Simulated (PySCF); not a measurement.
# C₆H₈O: a tour of settings

Which settings matter for C₆H₈O (`C=C/C=C/C(C)=O`)?

The runs use PySCF 2.14.0, with density-fitted response routines of our own; the level of theory stands in each step. All values are computed, except where a source is named. Atoms are numbered from 0 throughout.

### 1 The starting structure

15 atoms, charge 0, multiplicity 1; geometry from: GFN2-xTB.

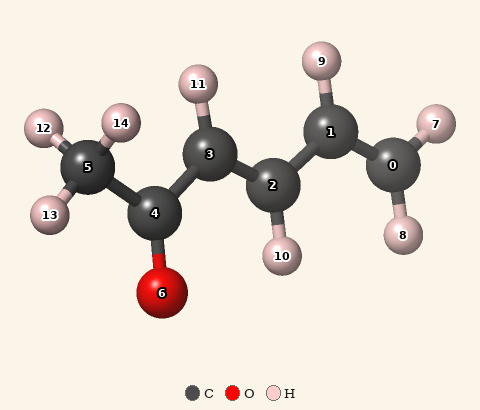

The starting geometry (carbon dark grey, oxygen red, hydrogen pink), atoms numbered.

### 2 Shielding tensors: revPBE/pcSseg-1 in acetone

Job settings and geometry (Å):

```
{"job": {"kind": "nmr", "xc": "revPBE", "basis": "pcSseg-1", "solvent": "acetone", "pop": false}, "charge": 0, "multiplicity": 1}
C     -3.260818    -0.062346    -0.439747
C     -2.046760    -0.522782    -0.144853
C     -0.841514     0.214545    -0.415272
C      0.396716    -0.211934    -0.122368
C      1.579309     0.611450    -0.414185
C      2.893170    -0.010519    -0.004511
O      1.509233     1.702629    -0.937603
H     -4.153546    -0.623609    -0.222985
H     -3.396438     0.898405    -0.908908
H     -1.928056    -1.489882     0.327042
H     -0.948101     1.185603    -0.882712
H      0.562840    -1.173610     0.342756
H      3.028042    -0.957075    -0.524172
H      3.715628     0.657432    -0.245241
H      2.885881    -0.210318     1.065191
```

With the program's defaults for keys left out, this is: GIAO revPBE/pcSseg-1 NMR shielding, non-relativistic, IEF-PCM acetone.

Command:

```bash
OMP_NUM_THREADS=1 python probes_run.py task.json out
```

One launch serves the whole session: the jobs run in the order shown.

Output:

```text
coarse grid: 12568 points
cycle   1  E = -308.3061992184  dE =  7.639e-01  |g| = 8.820e-01  |ddm| = 3.577e+00
cycle   2  E = -307.6617515578  dE =  6.444e-01  |g| = 1.935e+00  |ddm| = 4.120e+00
cycle   3  E = -308.4300508025  dE = -7.683e-01  |g| = 3.953e-01  |ddm| = 3.574e+00
cycle   4  E = -308.4663116154  dE = -3.626e-02  |g| = 6.588e-02  |ddm| = 3.916e-01
cycle   5  E = -308.4667912552  dE = -4.796e-04  |g| = 4.634e-02  |ddm| = 7.719e-02
cycle   6  E = -308.4673125977  dE = -5.213e-04  |g| = 1.608e-02  |ddm| = 5.673e-02
cycle   7  E = -308.4673814545  dE = -6.886e-05  |g| = 4.640e-03  |ddm| = 1.529e-02
cycle   8  E = -308.4673864048  dE = -4.950e-06  |g| = 1.245e-03  |ddm| = 4.816e-03
final grid: 121432 points
cycle   9  E = -308.5307499568  dE =  4.772e-06  |g| = 2.142e-02  |ddm| = 5.183e-02
cycle  10  E = -308.5302165932  dE =  5.334e-04  |g| = 5.566e-02  |ddm| = 6.827e-02
cycle  11  E = -308.5308406391  dE = -6.240e-04  |g| = 5.633e-03  |ddm| = 5.557e-02
cycle  12  E = -308.5308476654  dE = -7.026e-06  |g| = 6.315e-04  |ddm| = 5.621e-03
cycle  13  E = -308.5308477336  dE = -6.819e-08  |g| = 3.641e-04  |ddm| = 8.157e-04
cycle  14  E = -308.5308477667  dE = -3.308e-08  |g| = 1.005e-04  |ddm| = 3.801e-04
cycle  15  E = -308.5308477692  dE = -2.513e-09  |g| = 2.057e-05  |ddm| = 8.702e-05
cycle  16  E = -308.5308477692  dE = -4.854e-11  |g| = 1.604e-05  |ddm| = 2.759e-05
converged SCF energy = -308.5308477692

GIAO shielding tensors (ppm)
atom      isotropic    diamagn.    paramagn.     s11        s22        s33       span
  0 C       46.128     252.213    -206.085    -60.800     42.200    156.984    217.784
  1 C       41.503     253.240    -211.737    -64.328     38.169    150.669    214.997
  2 C       37.080     255.680    -218.600    -57.367     17.398    151.208    208.575
  3 C       51.859     258.740    -206.881    -35.068     59.280    131.364    166.432
  4 C      -15.889     247.460    -263.349    -89.907    -57.192     99.433    189.340
  5 C      147.768     251.459    -103.690    128.077    129.545    185.683     57.606
  6 O     -241.892     404.695    -646.587   -770.413   -313.222    357.959   1128.372
  7 H       25.502      27.835      -2.334     22.883     25.251     28.371      5.488
  8 H       25.437      30.902      -5.464     22.160     25.266     28.886      6.727
  9 H       24.811      32.216      -7.404     22.696     23.485     28.253      5.557
 10 H       24.382      35.042     -10.659     21.775     23.266     28.107      6.331
 11 H       25.261      35.999     -10.737     21.488     24.175     30.121      8.633
 12 H       29.083      29.202      -0.119     26.319     28.696     32.235      5.916
 13 H       29.952      27.662       2.290     27.100     28.534     34.223      7.123
 14 H       29.090      29.826      -0.736     26.308     28.735     32.226      5.918
```

Wall time 23 s (1 thread of Arm Neoverse N1, shared host); peak memory 0.73 GiB.

Shifts follow as δ = σ(reference) − σ, with reference shieldings (ppm) from runs at the same level and on the same kind of geometry: 1H TMS 31.75, 13C TMS 183.6. The references are single molecules in the same continuum. Atoms listed in one row are averaged.

```
        atoms                                  environment  σ (ppm)  δ (ppm)
           C4                       ketone carbonyl carbon    -15.9    199.5
           C2                   β carbon of a C=C–C=O unit     37.1    146.5
           C1                                    alkene CH     41.5    142.1
           C0                         terminal =CH2 carbon     46.1    137.4
           C3                   α carbon of a C=C–C=O unit     51.9    131.7
           C5                methyl carbon α to a carbonyl    147.8     35.8
          H10     hydrogen on a β carbon of a C=C–C=O unit    24.38     7.36
           H9                     hydrogen on an alkene CH    24.81     6.93
          H11    hydrogen on an α carbon of a C=C–C=O unit    25.26     6.48
           H8           hydrogen on a terminal =CH2 carbon    25.44     6.31
           H7           hydrogen on a terminal =CH2 carbon    25.50     6.24
H12, H13, H14  hydrogen on a methyl carbon α to a carbonyl    29.38     2.37
           O6                                ketone oxygen   -241.9        –
```

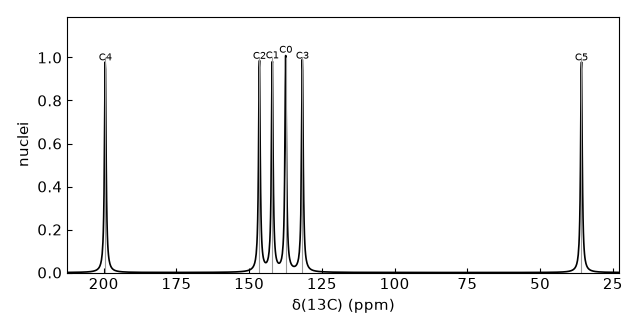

13C lines at the computed shifts, without couplings. Lines are broadened to a width of 0.65 ppm (Lorentzian).

### 3 Nuclear shieldings: PBE0/pcSseg-1

Settings changed since step 2:

```diff
@@ -1,2 +1,2 @@
-{"job": {"kind": "nmr", "xc": "revPBE", "basis": "pcSseg-1", "solvent": "acetone", "pop": false}, "charge": 0, "multiplicity": 1}
+{"job": {"kind": "nmr", "xc": "PBE0", "basis": "pcSseg-1", "pop": true, "scf": {"conv": 1e-07}}, "charge": 0, "multiplicity": 1}
 C     -3.260818    -0.062346    -0.439747
```

With the program's defaults for keys left out, this is: GIAO PBE0/pcSseg-1 NMR shielding, non-relativistic, gas phase.

Output:

```text
final grid: 121432 points
cycle   1  E = -308.1037411834  dE =  9.720e-01  |g| = 8.020e-01  |ddm| = 3.504e+00
cycle   2  E = -307.7070147164  dE =  3.967e-01  |g| = 1.622e+00  |ddm| = 3.320e+00
cycle   3  E = -308.2303007907  dE = -5.233e-01  |g| = 1.779e-01  |ddm| = 2.669e+00
cycle   4  E = -308.2376039776  dE = -7.303e-03  |g| = 5.238e-02  |ddm| = 1.919e-01
cycle   5  E = -308.2381820602  dE = -5.781e-04  |g| = 1.925e-02  |ddm| = 5.571e-02
cycle   6  E = -308.2382716133  dE = -8.955e-05  |g| = 5.624e-03  |ddm| = 1.906e-02
cycle   7  E = -308.2382792454  dE = -7.632e-06  |g| = 1.747e-03  |ddm| = 5.810e-03
cycle   8  E = -308.2382799603  dE = -7.149e-07  |g| = 4.447e-04  |ddm| = 2.788e-03
cycle   9  E = -308.2382799908  dE = -3.047e-08  |g| = 2.435e-04  |ddm| = 7.030e-04
converged SCF energy = -308.2382799908

GIAO shielding tensors (ppm)
atom      isotropic    diamagn.    paramagn.     s11        s22        s33       span
  0 C       49.783     253.225    -203.442    -64.117     52.935    160.530    224.646
  1 C       42.745     254.897    -212.152    -71.189     44.631    154.794    225.983
  2 C       35.758     256.180    -220.421    -67.580     19.129    155.727    223.306
  3 C       54.000     260.264    -206.264    -40.981     69.153    133.827    174.808
  4 C      -12.401     246.641    -259.042    -99.554    -42.372    104.723    204.276
  5 C      152.939     252.282     -99.344    133.358    136.014    189.444     56.087
  6 O     -302.798     402.502    -705.300   -888.933   -387.448    367.987   1256.921
  7 H       25.701      27.980      -2.279     23.042     25.185     28.876      5.833
  8 H       25.581      30.787      -5.207     22.350     25.132     29.260      6.910
  9 H       24.957      32.128      -7.171     22.732     23.528     28.611      5.878
 10 H       24.120      34.585     -10.464     21.536     22.659     28.165      6.629
 11 H       25.513      35.918     -10.405     21.456     24.472     30.612      9.156
 12 H       29.407      29.381       0.026     26.549     28.910     32.761      6.211
 13 H       29.664      27.698       1.966     26.419     28.165     34.407      7.987
 14 H       29.414      29.930      -0.517     26.540     28.950     32.750      6.210
```

Run time: 27 s. Hardware: 1 thread of Arm Neoverse N1, shared host; peak memory 0.8 GiB.

In short: δ C4 199.3, C2 151.2, C1 144.2, C0 137.1, H10 7.60, H9 6.76 ppm.

### 4 Ultraviolet spectrum: PBE0/def2-SVPD

Settings changed since step 3:

```diff
@@ -1,2 +1,2 @@
-{"job": {"kind": "nmr", "xc": "PBE0", "basis": "pcSseg-1", "pop": true, "scf": {"conv": 1e-07}}, "charge": 0, "multiplicity": 1}
+{"job": {"kind": "uv", "xc": "PBE0", "basis": "def2-SVPD", "nstates": 1, "ntriplets": 5, "tda": false, "scf": {"damp": 0.1}}, "charge": 0, "multiplicity": 1}
 C     -3.260818    -0.062346    -0.439747
```

Level: TDDFT PBE0/def2-SVPD, vertical, gas phase, core orbitals frozen in the response.

Output (excerpt; [...] marks lines left out):

```text
damping 0.10 in the first 6 cycles
final grid: 121432 points
cycle   1  E = -307.9347347559  dE =  9.115e-01  |g| = 7.690e-01  |ddm| = 6.140e+00
cycle   2  E = -307.6797567072  dE =  2.550e-01  |g| = 1.374e+00  |ddm| = 3.196e+00
cycle   3  E = -307.3305162166  dE =  3.492e-01  |g| = 1.947e+00  |ddm| = 4.003e+00
cycle   4  E = -303.8316114789  dE =  3.499e+00  |g| = 3.381e+00  |ddm| = 7.319e+00
cycle   5  E = -284.2624994434  dE =  1.957e+01  |g| = 8.015e+00  |ddm| = 2.092e+01
cycle   6  E = -218.6637824865  dE =  6.560e+01  |g| = 1.122e+01  |ddm| = 1.011e+02
cycle   7  E = -169.3826933024  dE =  4.928e+01  |g| = 1.404e+01  |ddm| = 1.794e+02
cycle   8  E = -275.8102338473  dE = -1.064e+02  |g| = 5.900e+00  |ddm| = 5.648e+02
cycle   9  E = -252.2660223207  dE =  2.354e+01  |g| = 1.054e+01  |ddm| = 5.771e+02
cycle  10  E = -256.6015090567  dE = -4.335e+00  |g| = 9.526e+00  |ddm| = 3.418e+01
[... 13 cycles left out ...]
cycle  24  E = -308.0631534166  dE = -1.612e-02  |g| = 6.665e-02  |ddm| = 4.998e-01
cycle  25  E = -308.0642244009  dE = -1.071e-03  |g| = 2.798e-02  |ddm| = 1.857e-01
cycle  26  E = -308.0644117344  dE = -1.873e-04  |g| = 1.496e-02  |ddm| = 6.611e-02
cycle  27  E = -308.0644652781  dE = -5.354e-05  |g| = 3.531e-03  |ddm| = 2.281e-02
cycle  28  E = -308.0644675843  dE = -2.306e-06  |g| = 2.037e-03  |ddm| = 8.517e-03
cycle  29  E = -308.0644685507  dE = -9.664e-07  |g| = 6.086e-04  |ddm| = 3.807e-03
cycle  30  E = -308.0644686328  dE = -8.207e-08  |g| = 2.343e-04  |ddm| = 1.545e-03
cycle  31  E = -308.0644686450  dE = -1.224e-08  |g| = 1.248e-04  |ddm| = 5.297e-04
cycle  32  E = -308.0644686484  dE = -3.406e-09  |g| = 1.561e-05  |ddm| = 2.091e-04
cycle  33  E = -308.0644686485  dE = -4.411e-11  |g| = 9.300e-06  |ddm| = 4.676e-05
converged SCF energy = -308.0644686485

Static polarisability (au): isotropic 86.290, principal 49.981 70.934 137.956

Singlet excitations
state   eV       nm        f      main configurations
  1   3.4565    358.7   0.00004   H-1->L 0.95

Triplet excitations (Tamm-Dancoff, eV): 2.6648 3.0303 4.6531 5.7429 5.9710
```

Run time: 79 s. Hardware: 1 thread of Arm Neoverse N1, shared host; peak memory 0.94 GiB.

The orbitals next to the gap, with their largest atomic shares:

```
orbital      eV                       atoms
 HOMO−3  -10.29   C1 21 %, C2 19 %, C0 12 %
 HOMO−2   -9.62   C1 26 %, C2 20 %, O6 16 %
 HOMO−1   -7.27   O6 64 %, C4 12 %, C5 10 %
   HOMO   -7.22   C3 24 %, C0 22 %, C1 16 %
   LUMO   -2.13   C0 18 %, C2 18 %, C3 16 %
 LUMO+1    0.46   C1 24 %, C0 18 %, C4 17 %
 LUMO+2    0.79  C5 20 %, C3 15 %, H11 13 %
```

Ground-state properties from the same run:

```
           property  computed
  dipole moment (D)      3.17
polarisability (Å³)     12.79
 HOMO–LUMO gap (eV)      5.09
      −ε(HOMO) (eV)      7.22
```

### 5 Nuclear shieldings: PBE0/pcSseg-1

Settings changed since step 4:

```diff
@@ -1,2 +1,2 @@
-{"job": {"kind": "uv", "xc": "PBE0", "basis": "def2-SVPD", "nstates": 1, "ntriplets": 5, "tda": false, "scf": {"damp": 0.1}}, "charge": 0, "multiplicity": 1}
+{"job": {"kind": "nmr", "xc": "PBE0", "basis": "pcSseg-1", "pop": false}, "charge": 0, "multiplicity": 1}
 C     -3.260818    -0.062346    -0.439747
```

Method: GIAO PBE0/pcSseg-1 NMR shielding, non-relativistic, gas phase.

Output:

```text
coarse grid: 12568 points
cycle   1  E = -308.0521323408  dE =  9.692e-01  |g| = 7.967e-01  |ddm| = 3.505e+00
cycle   2  E = -307.6667865490  dE =  3.853e-01  |g| = 1.606e+00  |ddm| = 3.252e+00
cycle   3  E = -308.1772362180  dE = -5.104e-01  |g| = 1.807e-01  |ddm| = 2.604e+00
cycle   4  E = -308.1847790285  dE = -7.543e-03  |g| = 5.118e-02  |ddm| = 1.913e-01
cycle   5  E = -308.1853237676  dE = -5.447e-04  |g| = 1.921e-02  |ddm| = 5.492e-02
cycle   6  E = -308.1854124110  dE = -8.864e-05  |g| = 5.614e-03  |ddm| = 1.886e-02
cycle   7  E = -308.1854199745  dE = -7.563e-06  |g| = 1.774e-03  |ddm| = 5.765e-03
final grid: 121432 points
cycle   8  E = -308.2382411930  dE = -1.245e-05  |g| = 1.364e-02  |ddm| = 3.345e-02
cycle   9  E = -308.2381455108  dE =  9.568e-05  |g| = 2.616e-02  |ddm| = 3.648e-02
cycle  10  E = -308.2382786411  dE = -1.331e-04  |g| = 2.513e-03  |ddm| = 2.676e-02
cycle  11  E = -308.2382799616  dE = -1.320e-06  |g| = 3.947e-04  |ddm| = 2.334e-03
cycle  12  E = -308.2382799969  dE = -3.535e-08  |g| = 1.866e-04  |ddm| = 5.341e-04
cycle  13  E = -308.2382800059  dE = -8.973e-09  |g| = 3.003e-05  |ddm| = 1.903e-04
cycle  14  E = -308.2382800061  dE = -2.128e-10  |g| = 8.308e-06  |ddm| = 3.597e-05
converged SCF energy = -308.2382800061

GIAO shielding tensors (ppm)
atom      isotropic    diamagn.    paramagn.     s11        s22        s33       span
  0 C       49.789     253.226    -203.437    -64.104     52.958    160.512    224.617
  1 C       42.760     254.894    -212.134    -71.173     44.641    154.812    225.985
  2 C       35.777     256.175    -220.399    -67.572     19.128    155.774    223.347
  3 C       54.001     260.267    -206.265    -40.980     69.169    133.814    174.794
  4 C      -12.397     246.642    -259.038    -99.546    -42.365    104.721    204.267
  5 C      152.930     252.283     -99.352    133.350    136.007    189.434     56.084
  6 O     -302.761     402.503    -705.264   -888.824   -387.435    367.975   1256.799
  7 H       25.703      27.981      -2.278     23.043     25.191     28.876      5.833
  8 H       25.582      30.788      -5.206     22.351     25.136     29.260      6.908
  9 H       24.957      32.128      -7.171     22.737     23.526     28.610      5.873
 10 H       24.121      34.585     -10.464     21.539     22.659     28.165      6.627
 11 H       25.513      35.918     -10.405     21.458     24.470     30.612      9.154
 12 H       29.406      29.381       0.025     26.549     28.910     32.759      6.210
 13 H       29.663      27.698       1.965     26.416     28.166     34.406      7.989
 14 H       29.413      29.930      -0.517     26.540     28.950     32.748      6.208
```

Run time: 25 s. Hardware: 1 thread of Arm Neoverse N1, shared host; peak memory 0.79 GiB.

This run: δ C4 199.3, C2 151.1, C1 144.2, C0 137.1, H10 7.60, H9 6.76 ppm.

[end of part 1 of 2]
